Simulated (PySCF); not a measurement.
NMR shielding calculation of C$_{4}$H$_{7}$N

- system: C$_{4}$H$_{7}$N (1-pyrroline)
- method: GIAO PBE0/pcSseg-1 NMR shielding, non-relativistic, gas phase (PySCF 2.14.0)

The geometry comes from this level: GFN2-xTB, MD frame at 2809.5 fs, 300 K. Figures and captions count atoms from 1; the log counts them from 0 in places.

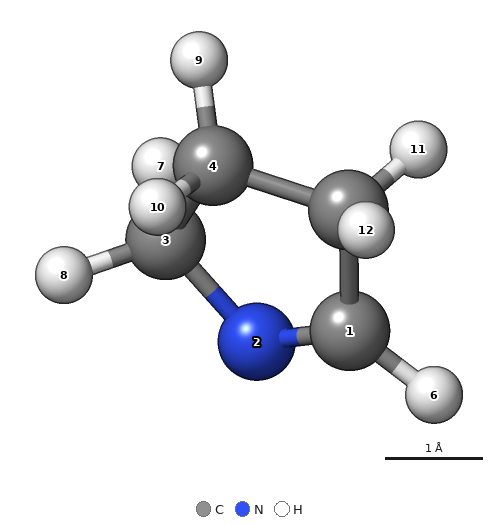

Figure 1. The structure (ball-and-stick view, seen at a tilt; atoms are numbered from 1 in the order of the input). Bond lengths as drawn: C–C 1.48 to 1.61 Å, C–H 1.06 to 1.13 Å and C–N 1.27 to 1.43 Å.

The input:
```
{"job": {"kind": "nmr", "xc": "PBE0", "basis": "pcSseg-1", "pop": false}, "charge": 0, "multiplicity": 1}
C      1.363718     0.480198    -2.498243
N      1.112595    -0.567954    -1.821062
C      1.212414    -0.266178    -0.426872
C      1.784605     1.240343    -0.332092
C      1.581247     1.782913    -1.696892
H      1.250284     0.474464    -3.588202
H      0.298307    -0.245080     0.123994
H      1.943266    -0.924823     0.130705
H      1.308382     1.804953     0.486741
H      2.864579     1.150038    -0.192243
H      0.666266     2.293779    -1.831455
H      2.486517     2.373417    -1.993224
```

The first line tells a small driver script what to run in PySCF; the rest is the geometry in Å.

Run as:
```bash
OMP_NUM_THREADS=1 python <driver script> task.json out
```

What the program printed:
```
coarse grid: 9752 points
cycle   1  E = -211.0139228528  dE =  5.951e-01  |g| = 3.433e-01  |ddm| = 2.992e+00
cycle   2  E = -210.9888507952  dE =  2.507e-02  |g| = 4.944e-01  |ddm| = 7.157e-01
cycle   3  E = -211.0438817584  dE = -5.503e-02  |g| = 9.751e-02  |ddm| = 4.184e-01
cycle   4  E = -211.0456916189  dE = -1.810e-03  |g| = 3.912e-02  |ddm| = 8.924e-02
cycle   5  E = -211.0460416534  dE = -3.500e-04  |g| = 4.756e-03  |ddm| = 3.557e-02
cycle   6  E = -211.0460461734  dE = -4.520e-06  |g| = 1.720e-03  |ddm| = 5.955e-03
final grid: 93432 points
cycle   7  E = -211.0752683038  dE = -2.494e-05  |g| = 6.413e-03  |ddm| = 2.112e-02
cycle   8  E = -211.0752639000  dE =  4.404e-06  |g| = 7.780e-03  |ddm| = 1.155e-02
cycle   9  E = -211.0752787911  dE = -1.489e-05  |g| = 8.043e-04  |ddm| = 6.327e-03
cycle  10  E = -211.0752789056  dE = -1.146e-07  |g| = 4.116e-04  |ddm| = 8.012e-04
cycle  11  E = -211.0752789416  dE = -3.595e-08  |g| = 5.240e-05  |ddm| = 3.071e-04
cycle  12  E = -211.0752789421  dE = -5.462e-10  |g| = 2.466e-05  |ddm| = 6.985e-05
```

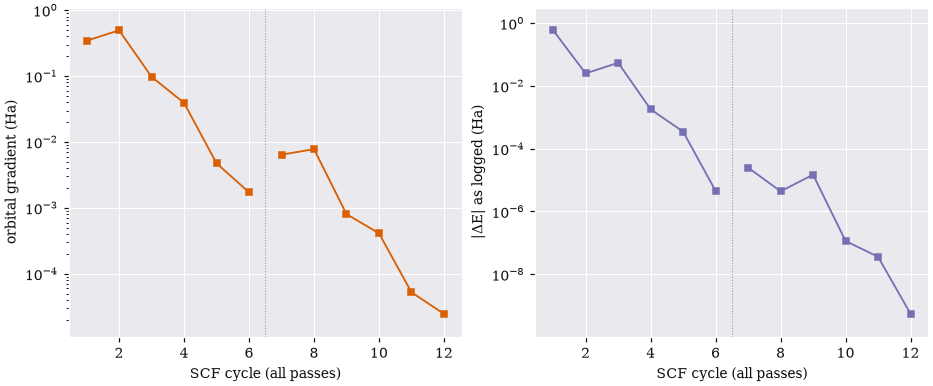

Figure 2. Convergence of the self-consistent field: orbital gradient and size of the energy change against the SCF cycle. The dotted line marks the change from a coarse to the final integration grid. The first 6 cycles use a coarse grid, the final grid takes over at cycle 7, and the field converges after 12 cycles in all.

```
converged SCF energy = -211.0752789421

GIAO shielding tensors (ppm)
atom      isotropic    diamagn.    paramagn.     s11        s22        s33       span
  0 C        6.988     254.978    -247.990    -90.158     23.205     87.916    178.074
  1 N     -112.873     327.311    -440.184   -469.039   -113.559    243.980    713.019
  2 C      118.754     245.462    -126.708     69.068    123.703    163.493     94.425
  3 C      157.773     249.651     -91.878    131.142    167.694    174.485     43.343
  4 C      146.821     253.425    -106.604    125.200    146.098    169.166     43.967
  5 H       23.829      28.459      -4.630     22.265     23.803     25.418      3.153
  6 H       27.835      32.417      -4.582     23.245     27.837     32.423      9.178
  7 H       26.628      29.666      -3.038     22.484     25.997     31.404      8.920
  8 H       29.474      30.983      -1.509     25.639     27.659     35.124      9.485
  9 H       29.835      31.035      -1.200     24.261     28.756     36.487     12.227
 10 H       30.395      31.697      -1.302     26.422     28.304     36.459     10.037
 11 H       28.313      27.997       0.316     23.648     27.100     34.191     10.544
```

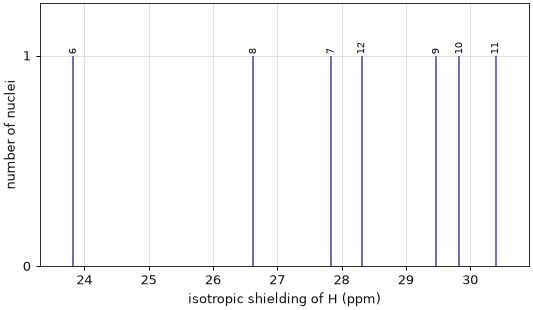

Figure 3. Isotropic shieldings of the hydrogen nuclei in this fixed geometry, labelled by atom number; shielding grows to the right, so chemical shift grows to the left. The least shielded is H6 (23.8 ppm), the most shielded H11 (30.4 ppm).

Key numbers:

- outcome: converged
- total energy: −211.075279 hartree
- HOMO: −7.38 eV
- LUMO: −0.02 eV
- dipole moment: 2.12 D
- isotropic shielding, C: 7.0 to 157.8 ppm
- isotropic shielding, N: −112.9 ppm
- isotropic shielding, H: 23.8 to 30.4 ppm
- hardware: 1 CPU thread, shared host
- wall time: 7.7 s
- peak memory: 0.55 GiB

Hardware used: one thread of Arm Neoverse V1. The machine was shared with other jobs.
